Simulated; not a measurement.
**C2H12N2Si2: molecular dynamics**

Purpose: to follow the molecule's vibrations and see whether its bonds hold. The start is relaxed first. Runs: 100 steps of 0.5 fs under a Langevin thermostat at 200 K; 100 steps of 1 fs at constant energy, with velocities drawn for 300 K; 40 steps of 4 fs under a Nosé-Hoover thermostat at 700 K. SMILES of the start: CN(C)[Si@@H](N)[SiH3].

Program: an electronic-structure code. Level of theory: RKS PBE/6-31G*. These are calculated values, not measurements.

### Step 1. The structure to begin with

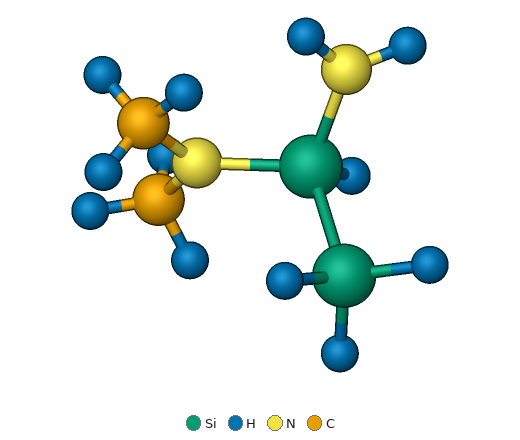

Start, viewed from a chosen angle; silicon teal, hydrogen blue, nitrogen yellow, carbon amber.

Its coordinates follow in the input file.

### Step 2. Preparing the start

File input.yaml:

```yaml
crystal:
  periodic: [false, false, false]
  atoms:
    - { symbol: Si, position_ang: [0.0, 0.0, 0.0] }
    - { symbol: Si, position_ang: [0.0, 0.0, 2.22] }
    - { symbol: H, position_ang: [-1.3148, -0.4067, 2.7074] }
    - { symbol: H, position_ang: [1.0096, -0.9353, 2.7074] }
    - { symbol: H, position_ang: [0.3052, 1.342, 2.7074] }
    - { symbol: "N", position_ang: [1.7163, 0.0, -0.6061] }
    - { symbol: H, position_ang: [2.2145, -0.918, -0.7868] }
    - { symbol: H, position_ang: [2.2175, 0.918, -0.7783] }
    - { symbol: "N", position_ang: [-0.8572, 1.4851, -0.6061] }
    - { symbol: C, position_ang: [-2.2719, 1.4087, -0.9981] }
    - { symbol: H, position_ang: [-2.8245, 0.7784, -0.2704] }
    - { symbol: H, position_ang: [-2.7088, 2.429, -1.0098] }
    - { symbol: H, position_ang: [-2.3521, 0.9607, -2.0106] }
    - { symbol: C, position_ang: [-0.1354, 2.762, -0.7039] }
    - { symbol: H, position_ang: [-0.2436, 3.1711, -1.73] }
    - { symbol: H, position_ang: [-0.5567, 3.4827, 0.0276] }
    - { symbol: H, position_ang: [0.9399, 2.5975, -0.4831] }
    - { symbol: H, position_ang: [-0.6877, -1.1914, -0.4862] }
basis:
  gaussian: { orbitals: "6-31G*" }
hamiltonian:
  xc: pbe
relax:
  f_tol: 0.02
  max_steps: 40
```

Started as:

```console
$ dft run input.yaml --threads 2 --pin off --max-ram 3072MiB --backend cpu --events-out ev --progress --plain --runs-dir out
```

The program printed, cut to the lines that bear on the results:

```text
Warning: RAYON_NUM_THREADS=2 ignored (pool sized by the plan → 2); use --threads N
[...]
Functional definition: PBE
[...]
1642 factors; their error is unknown
[...]
mean field -20988.55766868 eV, -771.3152677688 hartree, gradient 1.2e-5 eV, S^2 0.000000; 0 other end points of the search recorded, 0 dependent functions left out
[...]
reference -20988.55770869 eV, -771.3152692390 hartree; 33, 33 occupied and 89, 89 virtual orbitals, 1642 factors
relax step   1: F+E_penalty+E_count = -20988.55766868 eV  Δ(F+E_penalty+E_count) = +0.000e0 eV  max|allowed force component| = 2.126e0 eV/Å  Δτ_max = 0.0000 Å  (30 SCF iters, accepted)
[...]
relax step   4: F+E_penalty+E_count = -20989.20034325 eV  Δ(F+E_penalty+E_count) = -4.740e-2 eV  max|allowed force component| = 6.251e-1 eV/Å  Δτ_max = 0.2000 Å  (29 SCF iters, accepted)
[...]
relax step   7: F+E_penalty+E_count = -20989.27515115 eV  Δ(F+E_penalty+E_count) = -9.565e-3 eV  max|allowed force component| = 7.403e-1 eV/Å  Δτ_max = 0.1981 Å  (29 SCF iters, accepted)
[...]
relax step  10: F+E_penalty+E_count = -20989.35687628 eV  Δ(F+E_penalty+E_count) = -7.481e-3 eV  max|allowed force component| = 9.698e-1 eV/Å  Δτ_max = 0.1966 Å  (29 SCF iters, accepted)
[...]
relax step  13: F+E_penalty+E_count = -20989.42894138 eV  Δ(F+E_penalty+E_count) = -2.392e-2 eV  max|allowed force component| = 6.322e-1 eV/Å  Δτ_max = 0.2000 Å  (36 SCF iters, accepted)
[...]
relax step  14: F+E_penalty+E_count = -20989.43512333 eV  Δ(F+E_penalty+E_count) = -6.182e-3 eV  max|allowed force component| = 4.002e-1 eV/Å  Δτ_max = 0.0600 Å  (32 SCF iters, accepted)
[...]
relax step  15: F+E_penalty+E_count = -20989.45789775 eV  Δ(F+E_penalty+E_count) = -2.277e-2 eV  max|allowed force component| = 9.636e-2 eV/Å  Δτ_max = 0.0891 Å  (31 SCF iters, accepted)
[...]
1642 factors; their error is unknown
```

### Step 3. More of the same log: start relaxed

Output, continued, cut to the lines that bear on the results:

```text
mean field -20989.46083555 eV, -771.3484585390 hartree, gradient 1.0e-5 eV, S^2 0.000000; 0 other end points of the search recorded, 0 dependent functions left out
[...]
reference -20989.46087501 eV, -771.3484599889 hartree; 33, 33 occupied and 89, 89 virtual orbitals, 1642 factors
relax step  16: F+E_penalty+E_count = -20989.46083555 eV  Δ(F+E_penalty+E_count) = -2.938e-3 eV  max|allowed force component| = 1.605e-1 eV/Å  Δτ_max = 0.0716 Å  (30 SCF iters, accepted)
[...]
relax step  18: F+E_penalty+E_count = -20989.46560102 eV  Δ(F+E_penalty+E_count) = -9.216e-4 eV  max|allowed force component| = 1.253e-1 eV/Å  Δτ_max = 0.0514 Å  (31 SCF iters, accepted)
[...]
relax step  20: F+E_penalty+E_count = -20989.46757555 eV  Δ(F+E_penalty+E_count) = -9.382e-4 eV  max|allowed force component| = 8.350e-2 eV/Å  Δτ_max = 0.0616 Å  (31 SCF iters, accepted)
[...]
Atom 8 at    -1.020411     1.391068    -0.472816 Å, force    -0.012182     0.012645     0.003281 eV/Å
Atom 9 at    -1.962036     1.283071    -1.579313 Å, force     0.008357    -0.004553    -0.004842 eV/Å
Atom 10 at    -2.255733     0.230911    -1.730879 Å, force     0.004801     0.000439     0.002083 eV/Å
Atom 11 at    -2.881658     1.864151    -1.362916 Å, force    -0.005454     0.000144    -0.002038 eV/Å
Atom 12 at    -1.546342     1.666923    -2.536906 Å, force    -0.001756     0.000969     0.001635 eV/Å
Atom 13 at    -0.669632     2.768073    -0.158202 Å, force     0.009845     0.000505    -0.005480 eV/Å
Atom 14 at    -0.148962     3.281057    -0.996464 Å, force    -0.004337     0.001211     0.002301 eV/Å
Atom 15 at    -1.578773     3.358418     0.076853 Å, force     0.001206     0.001678     0.001878 eV/Å
Atom 16 at    -0.006691     2.810728     0.723856 Å, force    -0.003649    -0.004750    -0.002011 eV/Å
Atom 17 at    -0.997387    -1.148698    -0.139699 Å, force     0.000075    -0.005571    -0.003963 eV/Å
Dipole moment:     0.068581     0.228042    -0.447558 e Å
```

Run time: 81 s. Hardware: 2 threads of Arm Neoverse V2, shared host; peak memory 0.19 GiB.

Step by step:

| step | energy from step 1 (eV) | largest force component (eV/Å) |
| --- | --- | --- |
| 1 | 0.0000 | 2.1255 |
| 2 | -0.4827 | 1.1542 |
| 3 | -0.5953 | 0.9270 |
| 4 | -0.6427 | 0.6251 |
| 5 | -0.6832 | 0.2388 |
| 6 | -0.7079 | 0.1805 |
| 7 | -0.7175 | 0.7403 |
| 8 | -0.7595 | 0.2208 |
| 9 | -0.7917 | 0.1634 |
| 10 | -0.7992 | 0.9698 |
| 11 | -0.8242 | 0.2156 |
| 12 | -0.8473 | 0.0981 |
| 13 | -0.8713 | 0.6322 |
| 14 | -0.8775 | 0.4002 |
| 15 | -0.9002 | 0.0964 |
| 16 | -0.9032 | 0.1605 |
| 17 | -0.9070 | 0.0298 |
| 18 | -0.9079 | 0.1253 |
| 19 | -0.9090 | 0.0778 |
| 20 | -0.9099 | 0.0835 |
| 21 | -0.9109 | 0.0795 |
| 22 | -0.9119 | 0.1000 |
| 23 | -0.9123 | 0.0726 |
| 24 | -0.9130 | 0.0503 |
| 25 | -0.9134 | 0.0284 |
| 26 | -0.9134 | 0.0126 |

Step 1 is the start.

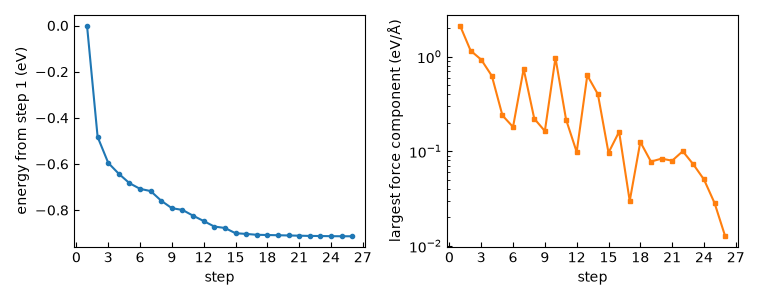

How energy and force went from step to step.

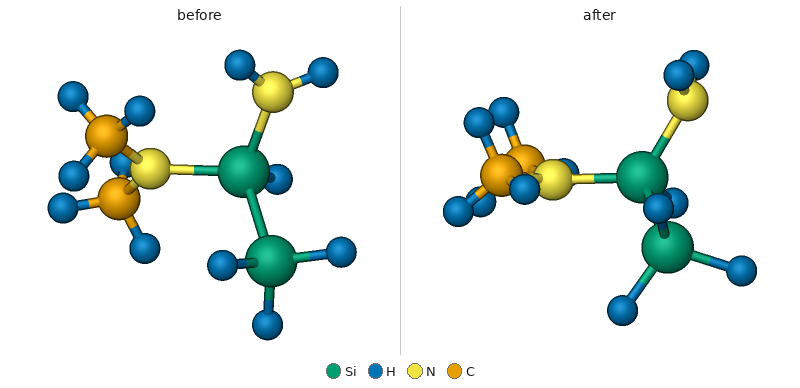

The structure before (left) and after (right), drawn at the same scale.

After: Bond lengths (14 of 17 bonds, heavy atoms first): Si1–Si2 2.354 Å, Si1–N6 1.756 Å, Si1–N9 1.753 Å, N9–C10 1.457 Å, N9–C14 1.455 Å, Si2–H3 1.503 Å, Si2–H4 1.502 Å, Si2–H5 1.507 Å, N6–H7 1.023 Å, N6–H8 1.022 Å, C10–H11 1.103 Å, C10–H12 1.109 Å, C10–H13 1.112 Å, C14–H15 1.112 Å. Angles (14 of 30 angles, heavy atoms first): Si2–Si1–N6 103.6°, Si2–Si1–N9 109.0°, N6–Si1–N9 123.2°, Si1–N9–C10 121.8°, Si1–N9–C14 122.9°, C10–N9–C14 113.0°, Si1–Si2–H3 112.8°, Si1–Si2–H4 110.3°, Si1–Si2–H5 111.5°, Si2–Si1–H18 113.7°, N6–Si1–H18 103.9°, N9–Si1–H18 103.6°, Si1–N6–H7 118.8°, Si1–N6–H8 118.7°.

### Step 4. Run 1

100 steps of 0.5 fs under a Langevin thermostat at 200 K, from the relaxed start.

File input.yaml:

```yaml
crystal:
  periodic: [false, false, false]
  atoms:
    - { symbol: Si, position_ang: [-0.079099, 0.018333, 0.076352] }
    - { symbol: Si, position_ang: [0.519227, 0.349495, 2.328903] }
    - { symbol: H, position_ang: [-0.549399, 1.052903, 3.118631] }
    - { symbol: H, position_ang: [0.79138, -0.969273, 2.995331] }
    - { symbol: H, position_ang: [1.775605, 1.173059, 2.450446] }
    - { symbol: "N", position_ang: [1.423888, -0.481105, -0.682474] }
    - { symbol: H, position_ang: [1.39181, -0.885959, -1.620962] }
    - { symbol: H, position_ang: [2.244512, 0.120647, -0.589343] }
    - { symbol: "N", position_ang: [-1.020411, 1.391068, -0.472816] }
    - { symbol: C, position_ang: [-1.962036, 1.283071, -1.579313] }
    - { symbol: H, position_ang: [-2.255733, 0.230911, -1.730879] }
    - { symbol: H, position_ang: [-2.881658, 1.864151, -1.362916] }
    - { symbol: H, position_ang: [-1.546342, 1.666923, -2.536906] }
    - { symbol: C, position_ang: [-0.669632, 2.768073, -0.158202] }
    - { symbol: H, position_ang: [-0.148962, 3.281057, -0.996464] }
    - { symbol: H, position_ang: [-1.578773, 3.358418, 0.076853] }
    - { symbol: H, position_ang: [-0.006691, 2.810728, 0.723856] }
    - { symbol: H, position_ang: [-0.997387, -1.148698, -0.139699] }
basis:
  gaussian: { orbitals: "6-31G*" }
hamiltonian:
  xc: pbe
md:
  timestep: 0.5
  n_steps: 100
  ensemble: nvt_langevin
  temperature: 200.0
  initial_velocities: maxwell_boltzmann
  seed: 766710
  friction: 0.001
```

Started as:

```console
$ dft run input.yaml --threads 2 --pin off --max-ram 3072MiB --backend cpu --events-out ev --progress --plain --runs-dir out
```

The program printed, cut to the lines that bear on the results:

```text
Warning: RAYON_NUM_THREADS=2 ignored (pool sized by the plan → 2); use --threads N
[...]
[... 1 set-up line as earlier in the session ...]
[...]
1642 factors; their error is unknown
[...]
mean field -20989.47110795 eV, -771.3488360426 hartree, gradient 5.4e-5 eV, S^2 0.000000; 0 other end points of the search recorded, 0 dependent functions left out
[...]
reference -20989.47114719 eV, -771.3488374846 hartree; 33, 33 occupied and 89, 89 virtual orbitals, 1642 factors
md step     0: t =     0.00 fs  T =   188.9 K  F+E_penalty+E_count = -20989.47110795 eV  E_kin = 0.439484 eV  (30 SCF iters)
[...]
md step    12: t =     6.00 fs  T =   110.5 K  F+E_penalty+E_count = -20989.28842514 eV  E_kin = 0.257160 eV  (33 SCF iters)
[...]
md step    24: t =    12.00 fs  T =    97.4 K  F+E_penalty+E_count = -20989.25516144 eV  E_kin = 0.226584 eV  (33 SCF iters)
[...]
md step    36: t =    18.00 fs  T =    82.3 K  F+E_penalty+E_count = -20989.23371297 eV  E_kin = 0.191574 eV  (33 SCF iters)
[...]
md step    46: t =    23.00 fs  T =    96.8 K  F+E_penalty+E_count = -20989.26422317 eV  E_kin = 0.225243 eV  (33 SCF iters)
md step    47: t =    23.50 fs  T =    86.9 K  F+E_penalty+E_count = -20989.24569665 eV  E_kin = 0.202301 eV  (33 SCF iters)
```

### Step 5. The output, continued: dynamics from the start

The log, continued, cut to the lines that bear on the results:

```text
md step    48: t =    24.00 fs  T =    78.1 K  F+E_penalty+E_count = -20989.22392660 eV  E_kin = 0.181812 eV  (33 SCF iters)
[...]
md step    61: t =    30.50 fs  T =    87.3 K  F+E_penalty+E_count = -20989.23441975 eV  E_kin = 0.203099 eV  (33 SCF iters)
[...]
md step    74: t =    37.00 fs  T =   101.2 K  F+E_penalty+E_count = -20989.26080584 eV  E_kin = 0.235360 eV  (33 SCF iters)
[...]
md step    87: t =    43.50 fs  T =   107.3 K  F+E_penalty+E_count = -20989.26165174 eV  E_kin = 0.249607 eV  (33 SCF iters)
[...]
md step    99: t =    49.50 fs  T =    95.7 K  F+E_penalty+E_count = -20989.22063543 eV  E_kin = 0.222637 eV  (33 SCF iters)
[...]
md step   100: t =    50.00 fs  T =    92.5 K  F+E_penalty+E_count = -20989.21609565 eV  E_kin = 0.215176 eV  (31 SCF iters)
Total energy: -20989.21613475 eV, -771.3394659504 hartree
[...]
Atom 8 at    -0.951540     1.412696    -0.551647 Å, force    -0.134997     0.208703    -0.209968 eV/Å
Atom 9 at    -2.053788     1.305230    -1.536846 Å, force    -0.019060    -0.458332     1.304050 eV/Å
Atom 10 at    -2.452047     0.257961    -1.466584 Å, force     0.219202     0.580977    -0.502945 eV/Å
Atom 11 at    -2.861652     1.977672    -1.182935 Å, force    -0.124534    -0.024949    -0.146554 eV/Å
Atom 12 at    -1.804580     1.616663    -2.572281 Å, force     0.204406    -0.253841     0.047259 eV/Å
Atom 13 at    -0.596759     2.787928    -0.225523 Å, force     0.223621     0.198237    -0.114248 eV/Å
Atom 14 at    -0.227466     3.361900    -1.105517 Å, force     0.092465    -0.139401    -0.024556 eV/Å
Atom 15 at    -1.444648     3.399583     0.169527 Å, force     0.013896    -0.383687     0.076113 eV/Å
Atom 16 at     0.215377     2.787079     0.527117 Å, force    -0.111100     0.138425    -0.010565 eV/Å
Atom 17 at    -1.023242    -1.124332    -0.142174 Å, force     0.365066     0.390518     0.114588 eV/Å
Dipole moment:     0.089581     0.224212    -0.363764 e Å
```

Wall time 5.2 min (2 threads of Arm Neoverse V2, shared host); peak memory 0.18 GiB.

### Step 6. What the atoms did

The trajectory, every 8 steps (energies from step 0):

| time (fs) | T (K) | potential energy change (meV/atom) |
| --- | --- | --- |
| 0.0 | 189 | 0.0 |
| 4.0 | 112 | 10.0 |
| 8.0 | 73 | 14.9 |
| 12.0 | 97 | 12.0 |
| 16.0 | 104 | 10.7 |
| 20.0 | 61 | 16.0 |
| 24.0 | 78 | 13.7 |
| 28.0 | 101 | 11.1 |
| 32.0 | 112 | 9.8 |
| 36.0 | 89 | 13.3 |
| 40.0 | 95 | 12.6 |
| 44.0 | 115 | 10.7 |
| 48.0 | 95 | 14.1 |
| 50.0 | 92 | 14.2 |

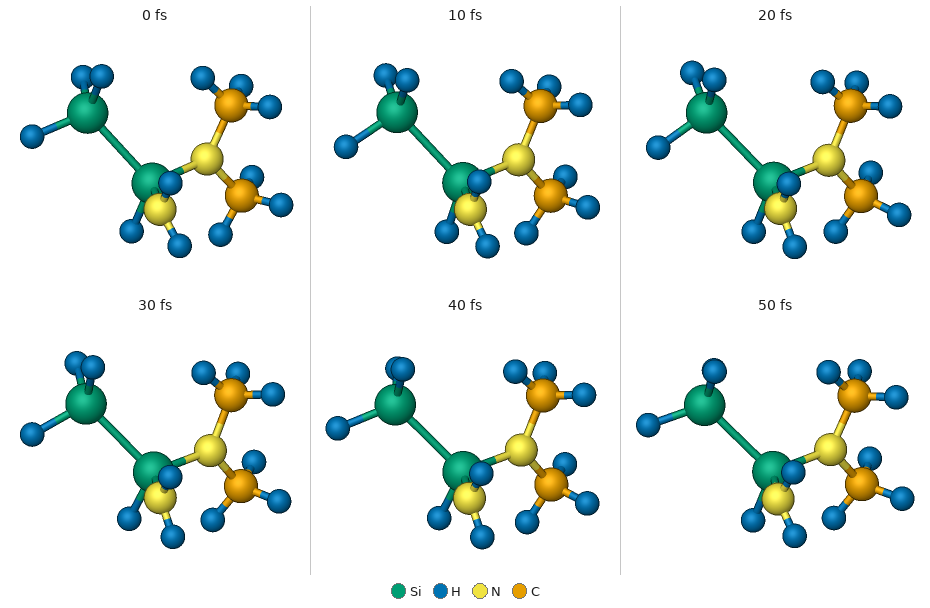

The system at six times, viewed from a chosen angle. Sticks join atoms within a bonding distance in each frame.

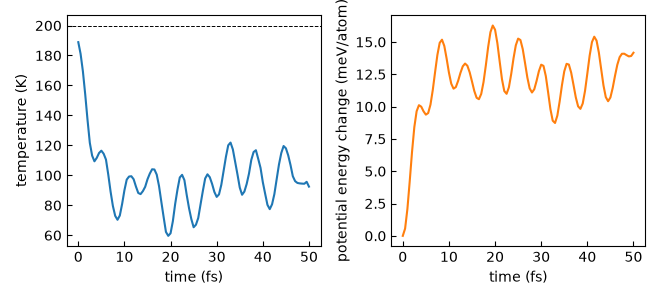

Traces against time; each panel has its own scale. The dashed line is the set temperature.

### Step 7. Snapshots as a file

Positions (Å) and forces (eV/Å):

```xyz
18
time_fs=8.5 T=70 dE=0.2732
Si   -0.072    0.035    0.073   -0.609    0.081   -0.186
Si    0.509    0.354    2.349    0.587   -0.737   -0.314
H    -0.515    0.978    3.255    0.086    0.053   -0.058
H     0.786   -1.081    2.783   -0.158    0.360    0.139
H     1.874    1.027    2.457   -0.394    0.056    0.071
N     1.403   -0.475   -0.683    0.544   -0.125   -0.230
H     1.460   -0.924   -1.607   -0.269    0.117    0.307
H     2.212    0.126   -0.553    0.298    0.078    0.024
N    -1.000    1.400   -0.513    0.017   -0.400    0.783
C    -1.992    1.271   -1.556    0.814   -0.818   -0.576
H    -2.289    0.182   -1.626    0.009    0.916   -0.154
H    -2.869    1.918   -1.428   -0.300    0.075    0.372
H    -1.497    1.596   -2.492   -0.409   -0.184   -0.489
C    -0.643    2.741   -0.152   -1.439    1.107   -1.959
H    -0.136    3.337   -0.982   -0.235   -0.478    0.434
H    -1.579    3.316    0.091    0.456   -0.069    0.104
H     0.002    2.734    0.680    1.097    0.150    1.527
H    -0.996   -1.097   -0.245   -0.095   -0.181    0.204
18
time_fs=16.5 T=104 dE=0.1903
Si   -0.077    0.049    0.068   -0.145   -0.757    0.124
Si    0.506    0.343    2.358   -0.158   -0.354   -0.414
H    -0.441    0.953    3.362    0.004    0.029   -0.233
H     0.703   -1.087    2.716    0.048   -0.262    0.340
H     1.844    0.978    2.505    0.236    0.232    0.051
N     1.414   -0.466   -0.680   -0.446   -0.469   -0.139
H     1.399   -0.981   -1.574    0.131    0.345    0.440
H     2.241    0.092   -0.537    0.549    0.174   -0.166
N    -0.980    1.388   -0.523   -0.489    0.366   -0.282
C    -1.991    1.264   -1.556   -0.567   -0.458   -0.364
H    -2.402    0.231   -1.597    0.218    0.137    0.222
H    -2.859    1.915   -1.329    0.092    0.122   -0.058
H    -1.671    1.467   -2.609    0.210    0.284    0.339
C    -0.632    2.741   -0.162    0.444    0.251    0.769
H    -0.107    3.278   -0.974   -0.084    0.210   -0.058
H    -1.514    3.328    0.182   -0.002   -0.023   -0.298
H     0.063    2.726    0.723   -0.250    0.014   -0.485
H    -1.015   -1.115   -0.222    0.208    0.160    0.213
18
time_fs=25.0 T=65 dE=0.2747
Si   -0.082    0.053    0.067    0.784   -0.046    0.445
Si    0.504    0.318    2.353    0.521   -0.443    0.132
H    -0.400    0.977    3.350   -0.268    0.087   -0.146
H     0.614   -1.142    2.812    0.118    0.467   -0.018
H     1.847    1.026    2.587   -0.317   -0.320   -0.180
N     1.430   -0.455   -0.664   -0.525   -0.844   -0.646
H     1.366   -1.009   -1.536    0.014    0.245    0.459
H     2.318    0.022   -0.641    0.285    0.441    0.224
N    -0.976    1.389   -0.544   -0.074    0.478   -0.174
C    -2.014    1.250   -1.566   -0.279    1.564    0.917
H    -2.446    0.265   -1.495   -0.260   -0.831   -0.205
H    -2.815    1.974   -1.251    0.086   -0.335   -0.530
H    -1.726    1.489   -2.615    0.175   -0.073    0.186
C    -0.615    2.752   -0.161    1.087   -0.726    1.056
H    -0.138    3.300   -0.970    0.341    0.377   -0.555
H    -1.471    3.341    0.175   -0.513    0.145    0.188
H     0.151    2.713    0.707   -0.987    0.110   -1.045
H    -0.975   -1.116   -0.105   -0.189   -0.297   -0.108
18
time_fs=33.5 T=117 dE=0.1674
Si   -0.069    0.051    0.077   -0.147   -0.268    0.116
Si    0.509    0.287    2.352   -0.724    0.428    0.000
H    -0.495    1.040    3.208    0.062   -0.073   -0.212
H     0.599   -1.056    2.954    0.085   -0.501    0.144
H     1.794    0.968    2.595    0.551    0.236    0.002
N     1.438   -0.461   -0.655   -0.740   -0.794   -0.394
H     1.335   -1.038   -1.503    0.270    0.255    0.234
H     2.314    0.039   -0.640    0.304    0.337    0.038
N    -0.975    1.406   -0.572    0.227   -0.198    0.740
C    -2.053    1.263   -1.542    0.648    0.924   -0.392
H    -2.449    0.249   -1.520   -0.170   -0.349   -0.054
H    -2.878    1.990   -1.371    0.068   -0.177    0.266
H    -1.666    1.498   -2.562   -0.248   -0.203   -0.048
C    -0.591    2.763   -0.174   -0.151   -0.267   -0.232
H    -0.163    3.368   -1.002    0.111   -0.115   -0.043
H    -1.486    3.300    0.173   -0.122    0.232    0.240
H     0.156    2.721    0.652   -0.263    0.090   -0.264
H    -0.973   -1.182   -0.041    0.237    0.444   -0.143
18
time_fs=41.5 T=77 dE=0.2774
Si   -0.054    0.046    0.090   -0.057    0.231   -0.333
Si    0.505    0.264    2.356    0.583    0.111    0.252
H    -0.579    1.093    2.981    0.067    0.021    0.270
H     0.623   -1.075    3.104   -0.144    0.454   -0.372
H     1.870    0.963    2.557   -0.597   -0.195   -0.045
N     1.438   -0.489   -0.648    0.055    0.019    0.208
H     1.412   -1.033   -1.506    0.007   -0.010   -0.244
H     2.257    0.116   -0.615    0.117   -0.002   -0.037
N    -0.964    1.417   -0.569   -0.248   -0.448    0.305
C    -2.069    1.297   -1.534    0.596   -1.618   -0.406
H    -2.467    0.235   -1.585    0.344    0.743    0.464
H    -2.929    1.947   -1.342   -0.077    0.394    0.293
H    -1.715    1.449   -2.572   -0.029    0.479   -0.101
C    -0.589    2.772   -0.200   -1.282    0.626   -1.320
H    -0.140    3.374   -1.056   -0.509   -0.345    0.540
H    -1.473    3.311    0.240    0.325    0.020   -0.481
H     0.127    2.762    0.578    1.273   -0.129    1.165
H    -0.932   -1.127   -0.055   -0.424   -0.351   -0.156
18
time_fs=50.0 T=92 dE=0.2550
Si   -0.044    0.042    0.093   -0.857   -0.847   -0.683
Si    0.505    0.246    2.361   -0.892    0.817   -0.606
H    -0.596    1.146    2.873    0.156   -0.122    0.328
H     0.580   -0.998    3.130   -0.060   -0.606    0.249
H     1.780    0.949    2.513    0.664    0.382    0.162
N     1.448   -0.522   -0.635    0.551    0.575    0.446
H     1.491   -0.985   -1.530   -0.335   -0.318   -0.599
H     2.210    0.166   -0.622    0.044   -0.139    0.170
N    -0.952    1.413   -0.552   -0.135    0.209   -0.210
C    -2.054    1.305   -1.537   -0.019   -0.458    1.304
H    -2.452    0.258   -1.467    0.219    0.581   -0.503
H    -2.862    1.978   -1.183   -0.124   -0.025   -0.147
H    -1.805    1.617   -2.572    0.204   -0.254    0.047
C    -0.597    2.788   -0.226    0.224    0.198   -0.114
H    -0.228    3.362   -1.105    0.092   -0.139   -0.025
H    -1.445    3.400    0.170    0.014   -0.384    0.076
H     0.215    2.787    0.527   -0.111    0.138   -0.011
H    -1.023   -1.124   -0.142    0.365    0.391    0.115
```

Reading of run 1. Against a set 200 K the second half averages 98 K with a spread of 14 K; 12 meV/atom has gone into potential energy, and a thermostat that acts over some 1000 fs has not made it up in 50 fs. No bond forms or breaks.

[end of part 1 of 2]
